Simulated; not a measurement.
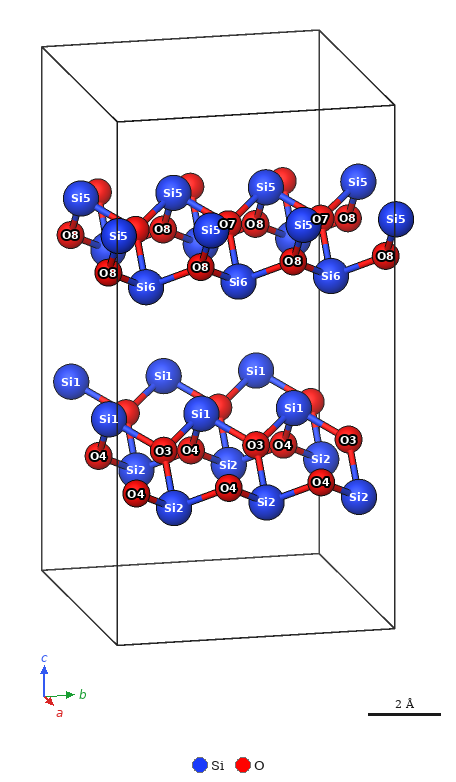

**Figure 1.** The input geometry (ball-and-stick view of the 2 × 3 repeat of the cell, with the vacuum cut short, seen slightly off an axis; atoms are numbered from 1 in the order of the input). An atom can appear more than once, as a periodic image.

**Run report: SiO, geometry relaxation (part 1 of 3)**

System: SiO (slab, 8 atoms in the cell).
Method: DFT PBE+D3(BJ), scalar-relativistic, plane waves, PAW, no spin polarisation.

The input holds or restrains some coordinates. Forces given for the steps count only the free coordinates. Figures and captions count atoms from 1; the log counts them from 0 in places.

### The input
```yaml
crystal:
  lattice:
    - [4.4361083514, 0.0, 0.0]
    - [0.0, 2.6750283611, 0.0]
    - [0.0, 0.0, 21.714102006]
  atoms:
    - { symbol: Si, position: [0.1680210534, 0.25, 0.3043251005] }
    - { symbol: Si, position: [0.6680210534, 0.75, 0.2072385954] }
    - { symbol: O, position: [0.3919789466, 0.75, 0.2699541965] }
    - { symbol: O, position: [-0.1080210534, 0.25, 0.241532809] }
    - { symbol: Si, position: [-0.1653122799, 0.0833333333, 0.5836117482] }
    - { symbol: Si, position: [0.3346877201, 0.5833333333, 0.4865255931] }
    - { symbol: O, position: [0.0586456132, 0.5833333333, 0.5493144975] }
    - { symbol: O, position: [-0.4413543868, 0.0833333333, 0.5209002908] }
basis:
  ecutwfc: 420
kpoints:
  mp_grid: { grid: [6, 10, 1] }
hamiltonian:
  xc: pbe
  dispersion: d3bj
scf:
  occupations: { method: gaussian, width: 0.05 }
output:
  forces: true
  eigenvalues: true
relax:
  adjacent_minimum: "off"
  f_tol: 0.003
  max_steps: 20
  constraints: [{ site: 1 }, { sites: [0, 2, 3, 4, 5, 6, 7], fix: xy }]
efield:
  axis: 3
  dipole_correction: true
  ramp_width: 0.04
```

Machine: 1 thread of AMD EPYC (Zen 5), 32 GiB of memory available, shared host.

Launch command:
```bash
dft run input.yaml --threads 1 --pin off --max-ram 3072MiB --backend cpu --events-out ev --progress --plain --runs-dir out
```

### Log
```
Engine: dft, x86_64-unknown-linux-gnu
Pseudopotentials: kind: paw
Pseudopotential: Si, paw, valence charge 4, recommended cutoff 420 eV (normal), Si.paw
Pseudopotential: O, paw, valence charge 6, recommended cutoff 420 eV (normal), O.paw
Functional definition: PBE
  parameter kappa = 0.804
  parameter beta = 0.06672455060314922
  exchange = pbe_x(kappa = kappa, mu = beta*pi^2/3)
  correlation = pbe_c(beta = beta)
Crystal: 8 atoms, lattice volume = 257.675 Å³
Basis set: ecut = 420 eV, 5095 PW (Γ), exchange–correlation on 60×36×300 points (8 copies of the dense FFT grid, shifted against one another)
Bands: 28, of which v1, the nominal top of the filled ones, is band 20 counted from 1 (19 counted from 0)
Symmetry: 1 space group operations
Space group: P1 (ITA 1), of the structure as read, at distance tolerance 6.4e-5 Å
k-points: 32 of 60 (time reversal used)
Non-local potential: Si, projectors of the file, l = 0: 2, l = 1: 2, l = 2: 2
Non-local potential: O, projectors of the file, l = 0: 2, l = 1: 2, l = 2: 1
PAW form: soft (Blöchl's): semilocal exchange-correlation on the pseudo side does not see the compensation charge
PAW one-centre angular grid: Si, 110 points (default); XC on 64 Gauss nodes
PAW one-centre angular grid: O, 110 points (default); XC on 64 Gauss nodes
Initial density: superposition of atomic densities (neutral atoms: chi_scale 0, normalization atom), corrected by the library's trained network
Initial wavefunctions: pseudopotential atomic-orbital guess
Functional: x = pbe(κ = 0.804, μ = 0.2195149727645171), c = pbe(β = 0.06672455060314922)
SCF iter   1: F=—  HF=-4814.650511 eV  |F-HF|=—  |Δ(HF+E_count)|=         —  Δρ=4.12e-3  dr2=5.02e-2  ethr=1.77e-3  p=-0.007 e·Å  D=-4.74e-3 V/Å  ΔV_dip=0.10 eV  dr2_dipole=1.66e-3  V_vac-E_F(+/−)=4.74/4.64 eV  ⟨swp⟩=9.3  Hψ=5748  notcnv=0  defer=4
efield: sawtooth ramp at fractional position 0.8754 (placed from the atoms, in the widest stretch of the axis that holds none; the zero of the levels goes with the place), width 0.0400; the density the first Hamiltonian is built on has a dipole p = -0.007 e·Å; the dipole correction subtracts the counter field D = -4.74e-3 V/Å, which shifts the + side's vacuum level by +0.10 eV against the − side's; the planar-averaged density in the ramp window peaks in size at 7.5e-5 e/Å³
preconditioner: auto → Resta (q_TF=auto, 2.000 Å⁻¹)  ε∞=2.7  [insulator: Δε(μ)=1.225 eV  Ē_g=9.930 eV  σ=0.050 eV  W_gap=1.00  n_scr=30 (ndim 8)  ℏωp=13.1 eV  f_vac=0.475  D(μ)=0.00/eV (n_scr^D=0)  ε∞_Penn≈2.7  vacuum switching on, ρ_ref=7.2e-3 e/Å³]
SCF iter   2: F=—  HF=-4814.652521 eV  |F-HF|=—  |Δ(HF+E_count)|=   2.01e-3  Δρ=1.97e-3  dr2=1.04e-2  ethr=1.25e-4  p=0.007 e·Å  D=5.14e-3 V/Å  ΔV_dip=-0.11 eV  dr2_dipole=2.76e-5  V_vac-E_F(+/−)=4.59/4.70 eV  ⟨swp⟩=3.0  Hψ=1902  notcnv=0  defer=114
SCF iter   3: F=—  HF=-4814.656015 eV  |F-HF|=—  |Δ(HF+E_count)|=   3.49e-3  Δρ=7.79e-4  dr2=2.61e-3  ethr=2.61e-5  p=0.004 e·Å  D=2.68e-3 V/Å  ΔV_dip=-0.06 eV  dr2_dipole=2.04e-4  V_vac-E_F(+/−)=4.71/4.77 eV  ⟨swp⟩=2.8  Hψ=1347  notcnv=0  defer=114
SCF iter   4: F=—  HF=-4814.656566 eV  |F-HF|=—  |Δ(HF+E_count)|=   5.52e-4  Δρ=2.04e-4  dr2=1.54e-4  ethr=6.53e-6  p=0.008 e·Å  D=5.94e-3 V/Å  ΔV_dip=-0.13 eV  dr2_dipole=6.69e-6  V_vac-E_F(+/−)=4.66/4.79 eV  ⟨swp⟩=2.6  Hψ=1331  notcnv=0  defer=114
SCF iter   5: F=—  HF=-4814.656868 eV  |F-HF|=—  |Δ(HF+E_count)|=   3.01e-4  Δρ=1.21e-4  dr2=5.12e-5  ethr=3.85e-7  p=0.007 e·Å  D=5.11e-3 V/Å  ΔV_dip=-0.11 eV  dr2_dipole=4.13e-6  V_vac-E_F(+/−)=4.67/4.78 eV  ⟨swp⟩=2.4  Hψ=1526  notcnv=0  defer=114
SCF iter   6: F=—  HF=-4814.656871 eV  |F-HF|=—  |Δ(HF+E_count)|=   3.50e-6  Δρ=5.06e-5  dr2=8.69e-6  ethr=1.28e-7  p=0.008 e·Å  D=5.52e-3 V/Å  ΔV_dip=-0.12 eV  dr2_dipole=1.47e-7  V_vac-E_F(+/−)=4.67/4.79 eV  ⟨swp⟩=2.0  Hψ=1257  notcnv=0  defer=114
SCF iter   7: F=—  HF=-4814.656871 eV  |F-HF|=—  |Δ(HF+E_count)|=   4.84e-8  Δρ=1.43e-5  dr2=6.07e-7  ethr=2.17e-8  p=0.008 e·Å  D=5.45e-3 V/Å  ΔV_dip=-0.12 eV  dr2_dipole=4.94e-10  V_vac-E_F(+/−)=4.67/4.79 eV  ⟨swp⟩=2.0  Hψ=1238  notcnv=0  defer=114
iter 8 did not close the SCF: its close was put off until two iterations running show no level that it waits for move by more than its bar (scf_convergence_deferred on its scf_iter line)
SCF iter   8: F=-4814.656871 eV  HF=-4814.656872 eV  |F-HF|=1.18e-7  |Δ(HF+E_count)|=   5.60e-7  Δρ=7.09e-6  dr2=1.73e-7  ethr=5.62e-10  p=0.008 e·Å  D=5.42e-3 V/Å  ΔV_dip=-0.12 eV  dr2_dipole=1.58e-8  V_vac-E_F(+/−)=4.67/4.79 eV  ⟨swp⟩=15.2  Hψ=5368  notcnv=0
iter 9 did not close the SCF: its close was put off until two iterations running show no level that it waits for move by more than its bar (scf_convergence_deferred on its scf_iter line)
SCF iter   9: F=-4814.656872 eV  HF=-4814.656872 eV  |F-HF|=5.82e-9  |Δ(HF+E_count)|=   4.99e-9  Δρ=1.80e-6  dr2=1.11e-8  ethr=4.33e-10  p=0.008 e·Å  D=5.45e-3 V/Å  ΔV_dip=-0.12 eV  dr2_dipole=6.30e-10  V_vac-E_F(+/−)=4.67/4.79 eV  ⟨swp⟩=4.0  Hψ=3817  notcnv=0
SCF iter  10: F=-4814.656872 eV  HF=-4814.656872 eV  |F-HF|=3.87e-10  |Δ(HF+E_count)|=   1.01e-8  Δρ=3.99e-7  dr2=5.20e-10  ethr=2.78e-11  p=0.008 e·Å  D=5.44e-3 V/Å  ΔV_dip=-0.12 eV  dr2_dipole=4.13e-12  V_vac-E_F(+/−)=4.67/4.79 eV  ⟨swp⟩=2.4  Hψ=2794  notcnv=0
SCF 1 converged in 10 iterations: F = -4814.656872 eV  dr2 = 5.20e-10
  greatest PAW one-centre occupation: 0.866 electrons in one spin orbital (limit 2), on the O atom at site 7 (counted from 0), in its partial waves of l = 0
relax step   1: F+E_penalty+E_count = -4814.65687154 eV  Δ(F+E_penalty+E_count) = +0.000e0 eV  max|allowed force component| = 3.048e-2 eV/Å  Δτ_max = 0.0000 Å  (10 SCF iters, dr2 threshold 2.25e-7 eV, accepted)
Initial density: handed on by an earlier stage of this run
Initial wavefunctions: those handed on with the density
iter 1 solved again at ethr=1.86e-4 eV; its pass at ethr=3.10e-3 eV (dr2=7.44e-2 eV) is discarded
SCF iter   1: F=—  HF=-4814.677606 eV  |F-HF|=—  |Δ(HF+E_count)|=         —  Δρ=7.03e-3  dr2=7.61e-2  ethr=1.86e-4  p=0.008 e·Å  D=5.44e-3 V/Å  ΔV_dip=-0.12 eV  dr2_dipole=1.35e-4  V_vac-E_F(+/−)=4.66/4.78 eV  ⟨swp⟩=2.0  Hψ=4301  notcnv=0  defer=113
efield: sawtooth ramp at fractional position 0.8754 (handed on by an earlier solve), width 0.0400; the density the first Hamiltonian is built on has a dipole p = 0.008 e·Å; the dipole correction subtracts the counter field D = 5.44e-3 V/Å, which shifts the + side's vacuum level by -0.12 eV against the − side's; the planar-averaged density in the ramp window peaks in size at 4.7e-6 e/Å³
preconditioner: auto → Resta (q_TF=auto, 2.000 Å⁻¹)  ε∞=2.7  [insulator: Δε(μ)=1.211 eV  Ē_g=9.937 eV  σ=0.050 eV  W_gap=1.00  n_scr=30 (ndim 8)  ℏωp=13.1 eV  f_vac=0.491  D(μ)=0.00/eV (n_scr^D=0)  ε∞_Penn≈2.7  vacuum switching on, ρ_ref=7.2e-3 e/Å³]
SCF iter   2: F=—  HF=-4814.661751 eV  |F-HF|=—  |Δ(HF+E_count)|=   1.59e-2  Δρ=3.52e-3  dr2=1.63e-2  ethr=1.86e-4  p=0.011 e·Å  D=7.53e-3 V/Å  ΔV_dip=-0.16 eV  dr2_dipole=2.68e-5  V_vac-E_F(+/−)=4.62/4.79 eV  ⟨swp⟩=2.0  Hψ=1315  notcnv=0  defer=113
SCF iter   3: F=—  HF=-4814.660812 eV  |F-HF|=—  |Δ(HF+E_count)|=   9.39e-4  Δρ=1.23e-3  dr2=3.56e-3  ethr=4.07e-5  p=0.005 e·Å  D=3.65e-3 V/Å  ΔV_dip=-0.08 eV  dr2_dipole=1.59e-4  V_vac-E_F(+/−)=4.71/4.79 eV  ⟨swp⟩=2.0  Hψ=1462  notcnv=0  defer=113
SCF iter   4: F=—  HF=-4814.660182 eV  |F-HF|=—  |Δ(HF+E_count)|=   6.30e-4  Δρ=3.37e-4  dr2=1.91e-4  ethr=8.90e-6  p=0.009 e·Å  D=6.16e-3 V/Å  ΔV_dip=-0.13 eV  dr2_dipole=1.01e-6  V_vac-E_F(+/−)=4.66/4.79 eV  ⟨swp⟩=2.0  Hψ=1389  notcnv=0  defer=113
SCF iter   5: F=—  HF=-4814.660218 eV  |F-HF|=—  |Δ(HF+E_count)|=   3.59e-5  Δρ=1.16e-4  dr2=4.81e-5  ethr=4.77e-7  p=0.009 e·Å  D=6.21e-3 V/Å  ΔV_dip=-0.13 eV  dr2_dipole=2.71e-6  V_vac-E_F(+/−)=4.65/4.79 eV  ⟨swp⟩=2.1  Hψ=1395  notcnv=0  defer=113
SCF iter   6: F=—  HF=-4814.660424 eV  |F-HF|=—  |Δ(HF+E_count)|=   2.06e-4  Δρ=3.15e-5  dr2=2.93e-6  ethr=1.20e-7  p=0.008 e·Å  D=5.90e-3 V/Å  ΔV_dip=-0.13 eV  dr2_dipole=1.02e-8  V_vac-E_F(+/−)=4.66/4.79 eV  ⟨swp⟩=2.0  Hψ=1336  notcnv=0  defer=113
SCF iter   7: F=—  HF=-4814.660426 eV  |F-HF|=—  |Δ(HF+E_count)|=   1.62e-6  Δρ=7.85e-6  dr2=2.43e-7  ethr=7.34e-9  p=0.008 e·Å  D=5.93e-3 V/Å  ΔV_dip=-0.13 eV  dr2_dipole=1.87e-8  V_vac-E_F(+/−)=4.66/4.79 eV  ⟨swp⟩=2.0  Hψ=1318  notcnv=0  defer=113
SCF iter   8: F=—  HF=-4814.660426 eV  |F-HF|=—  |Δ(HF+E_count)|=   1.29e-7  Δρ=4.11e-6  dr2=1.02e-7  ethr=1.45e-10  p=0.008 e·Å  D=5.90e-3 V/Å  ΔV_dip=-0.13 eV  dr2_dipole=6.23e-9  V_vac-E_F(+/−)=4.66/4.79 eV  ⟨swp⟩=14.6  Hψ=5467  notcnv=0
SCF iter   9: F=-4814.660426 eV  HF=-4814.660426 eV  |F-HF|=2.29e-9  |Δ(HF+E_count)|=   6.78e-9  Δρ=1.06e-6  dr2=2.39e-9  ethr=1.45e-10  p=0.008 e·Å  D=5.91e-3 V/Å  ΔV_dip=-0.13 eV  dr2_dipole=3.00e-14  V_vac-E_F(+/−)=4.66/4.79 eV  ⟨swp⟩=5.3  Hψ=3302  notcnv=0
SCF 2 converged in 9 iterations: F = -4814.660426 eV  dr2 = 2.39e-9
relax step   2: F+E_penalty+E_count = -4814.66042590 eV  Δ(F+E_penalty+E_count) = -3.554e-3 eV  max|allowed force component| = 3.362e-2 eV/Å  Δτ_max = 0.0989 Å  (9 SCF iters, dr2 threshold 5.81e-8 eV, accepted)
iter 1 solved again at ethr=7.38e-4 eV; its pass at ethr=3.10e-3 eV (dr2=2.95e-1 eV) is discarded
SCF iter   1: F=—  HF=-4814.732277 eV  |F-HF|=—  |Δ(HF+E_count)|=         —  Δρ=1.35e-2  dr2=2.96e-1  ethr=7.38e-4  p=0.008 e·Å  D=5.91e-3 V/Å  ΔV_dip=-0.13 eV  dr2_dipole=5.38e-4  V_vac-E_F(+/−)=4.64/4.77 eV  ⟨swp⟩=1.3  Hψ=4735  notcnv=0  defer=77
efield: sawtooth ramp at fractional position 0.8754 (handed on by an earlier solve), width 0.0400; the density the first Hamiltonian is built on has a dipole p = 0.008 e·Å; the dipole correction subtracts the counter field D = 5.91e-3 V/Å, which shifts the + side's vacuum level by -0.13 eV against the − side's; the planar-averaged density in the ramp window peaks in size at 3.9e-6 e/Å³
preconditioner: auto → Resta (q_TF=auto, 2.000 Å⁻¹)  ε∞=2.7  [insulator: Δε(μ)=1.171 eV  Ē_g=9.965 eV  σ=0.050 eV  W_gap=1.00  n_scr=30 (ndim 8)  ℏωp=13.1 eV  f_vac=0.495  D(μ)=0.00/eV (n_scr^D=0)  ε∞_Penn≈2.7  vacuum switching on, ρ_ref=7.2e-3 e/Å³]
SCF iter   2: F=—  HF=-4814.669609 eV  |F-HF|=—  |Δ(HF+E_count)|=   6.27e-2  Δρ=6.74e-3  dr2=6.14e-2  ethr=7.38e-4  p=0.014 e·Å  D=1.01e-2 V/Å  ΔV_dip=-0.22 eV  dr2_dipole=1.15e-4  V_vac-E_F(+/−)=4.57/4.79 eV  ⟨swp⟩=2.0  Hψ=1399  notcnv=0  defer=77
SCF iter   3: F=—  HF=-4814.666693 eV  |F-HF|=—  |Δ(HF+E_count)|=   2.92e-3  Δρ=2.69e-3  dr2=1.56e-2  ethr=1.53e-4  p=0.004 e·Å  D=2.83e-3 V/Å  ΔV_dip=-0.06 eV  dr2_dipole=4.90e-4  V_vac-E_F(+/−)=4.71/4.77 eV  ⟨swp⟩=2.2  Hψ=1574  notcnv=0  defer=107
SCF iter   4: F=—  HF=-4814.663939 eV  |F-HF|=—  |Δ(HF+E_count)|=   2.75e-3  Δρ=6.70e-4  dr2=7.02e-4  ethr=3.90e-5  p=0.010 e·Å  D=7.17e-3 V/Å  ΔV_dip=-0.16 eV  dr2_dipole=1.48e-6  V_vac-E_F(+/−)=4.63/4.78 eV  ⟨swp⟩=2.0  Hψ=1579  notcnv=0  defer=109
SCF iter   5: F=—  HF=-4814.664120 eV  |F-HF|=—  |Δ(HF+E_count)|=   1.81e-4  Δρ=2.49e-4  dr2=1.80e-4  ethr=1.75e-6  p=0.010 e·Å  D=7.31e-3 V/Å  ΔV_dip=-0.16 eV  dr2_dipole=6.01e-6  V_vac-E_F(+/−)=4.62/4.78 eV  ⟨swp⟩=2.0  Hψ=1442  notcnv=0  defer=109
SCF iter   6: F=—  HF=-4814.664093 eV  |F-HF|=—  |Δ(HF+E_count)|=   2.68e-5  Δρ=6.36e-5  dr2=1.10e-5  ethr=4.51e-7  p=0.010 e·Å  D=6.86e-3 V/Å  ΔV_dip=-0.15 eV  dr2_dipole=8.14e-8  V_vac-E_F(+/−)=4.63/4.78 eV  ⟨swp⟩=2.0  Hψ=1337  notcnv=0  defer=109
SCF iter   7: F=—  HF=-4814.664270 eV  |F-HF|=—  |Δ(HF+E_count)|=   1.76e-4  Δρ=1.61e-5  dr2=9.97e-7  ethr=2.76e-8  p=0.010 e·Å  D=6.97e-3 V/Å  ΔV_dip=-0.15 eV  dr2_dipole=7.55e-8  V_vac-E_F(+/−)=4.63/4.78 eV  ⟨swp⟩=2.0  Hψ=1360  notcnv=0  defer=109
SCF iter   8: F=—  HF=-4814.664270 eV  |F-HF|=—  |Δ(HF+E_count)|=   4.09e-7  Δρ=7.16e-6  dr2=4.05e-7  ethr=2.49e-9  p=0.010 e·Å  D=6.90e-3 V/Å  ΔV_dip=-0.15 eV  dr2_dipole=1.59e-8  V_vac-E_F(+/−)=4.63/4.78 eV  ⟨swp⟩=2.0  Hψ=1384  notcnv=0  defer=109
SCF iter   9: F=-4814.664270 eV  HF=-4814.664270 eV  |F-HF|=8.87e-9  |Δ(HF+E_count)|=   2.07e-8  Δρ=2.01e-6  dr2=9.03e-9  ethr=1.77e-10  p=0.010 e·Å  D=6.92e-3 V/Å  ΔV_dip=-0.15 eV  dr2_dipole=9.94e-12  V_vac-E_F(+/−)=4.63/4.78 eV  ⟨swp⟩=12.5  Hψ=5368  notcnv=0
SCF 3 converged in 9 iterations: F = -4814.664270 eV  dr2 = 9.03e-9
relax step   3: F+E_penalty+E_count = -4814.66426998 eV  Δ(F+E_penalty+E_count) = -3.844e-3 eV  max|allowed force component| = 4.491e-2 eV/Å  Δτ_max = 0.1950 Å  (9 SCF iters, dr2 threshold 7.07e-8 eV, accepted)
SCF iter   1: F=—  HF=-4814.667489 eV  |F-HF|=—  |Δ(HF+E_count)|=         —  Δρ=2.90e-3  dr2=1.27e-2  ethr=3.20e-4  p=0.010 e·Å  D=6.92e-3 V/Å  ΔV_dip=-0.15 eV  dr2_dipole=3.66e-5  V_vac-E_F(+/−)=4.63/4.78 eV  ⟨swp⟩=4.2  Hψ=2485  notcnv=0  defer=107
efield: sawtooth ramp at fractional position 0.8754 (handed on by an earlier solve), width 0.0400; the density the first Hamiltonian is built on has a dipole p = 0.010 e·Å; the dipole correction subtracts the counter field D = 6.92e-3 V/Å, which shifts the + side's vacuum level by -0.15 eV against the − side's; the planar-averaged density in the ramp window peaks in size at 4.9e-6 e/Å³
preconditioner: auto → Resta (q_TF=auto, 2.000 Å⁻¹)  ε∞=2.7  [insulator: Δε(μ)=1.147 eV  Ē_g=9.943 eV  σ=0.050 eV  W_gap=1.00  n_scr=30 (ndim 8)  ℏωp=13.1 eV  f_vac=0.496  D(μ)=0.00/eV (n_scr^D=0)  ε∞_Penn≈2.7  vacuum switching on, ρ_ref=7.2e-3 e/Å³]
SCF iter   2: F=—  HF=-4814.664722 eV  |F-HF|=—  |Δ(HF+E_count)|=   2.77e-3  Δρ=1.46e-3  dr2=2.81e-3  ethr=3.18e-5  p=0.012 e·Å  D=8.09e-3 V/Å  ΔV_dip=-0.18 eV  dr2_dipole=7.98e-6  V_vac-E_F(+/−)=4.61/4.79 eV  ⟨swp⟩=2.0  Hψ=1477  notcnv=0  defer=107
SCF iter   3: F=—  HF=-4814.664513 eV  |F-HF|=—  |Δ(HF+E_count)|=   2.09e-4  Δρ=4.73e-4  dr2=5.83e-4  ethr=7.02e-6  p=0.008 e·Å  D=5.92e-3 V/Å  ΔV_dip=-0.13 eV  dr2_dipole=6.90e-5  V_vac-E_F(+/−)=4.64/4.77 eV  ⟨swp⟩=2.0  Hψ=1405  notcnv=0  defer=107
SCF iter   4: F=—  HF=-4814.664524 eV  |F-HF|=—  |Δ(HF+E_count)|=   1.11e-5  Δρ=1.42e-4  dr2=3.44e-5  ethr=1.46e-6  p=0.011 e·Å  D=7.54e-3 V/Å  ΔV_dip=-0.16 eV  dr2_dipole=1.18e-6  V_vac-E_F(+/−)=4.62/4.79 eV  ⟨swp⟩=2.0  Hψ=1367  notcnv=0  defer=107
SCF iter   5: F=—  HF=-4814.664529 eV  |F-HF|=—  |Δ(HF+E_count)|=   4.42e-6  Δρ=4.24e-5  dr2=6.63e-6  ethr=8.61e-8  p=0.011 e·Å  D=7.40e-3 V/Å  ΔV_dip=-0.16 eV  dr2_dipole=1.26e-7  V_vac-E_F(+/−)=4.62/4.78 eV  ⟨swp⟩=2.0  Hψ=1398  notcnv=0  defer=107
SCF iter   6: F=-4814.664528 eV  HF=-4814.664528 eV  |F-HF|=5.94e-8  |Δ(HF+E_count)|=   6.47e-7  Δρ=1.25e-5  dr2=4.91e-7  ethr=5.04e-9  p=0.010 e·Å  D=7.32e-3 V/Å  ΔV_dip=-0.16 eV  dr2_dipole=1.43e-8  V_vac-E_F(+/−)=4.63/4.78 eV  ⟨swp⟩=14.6  Hψ=5486  notcnv=0
SCF 4 converged in 6 iterations: F = -4814.664528 eV  dr2 = 4.91e-7
relax step   4: F+E_penalty+E_count = -4814.66452808 eV  Δ(F+E_penalty+E_count) = -2.581e-4 eV  max|allowed force component| = 3.047e-2 eV/Å  Δτ_max = 0.0416 Å  (6 SCF iters, dr2 threshold 2.02e-6 eV, accepted)
```

Cost: the PBE+D3(BJ) relaxation behind this (8 atoms in its input) needed 46 s (wall time) on one thread of AMD EPYC 9R45 (Zen 5). The machine was shared with other jobs. The program was a development build.
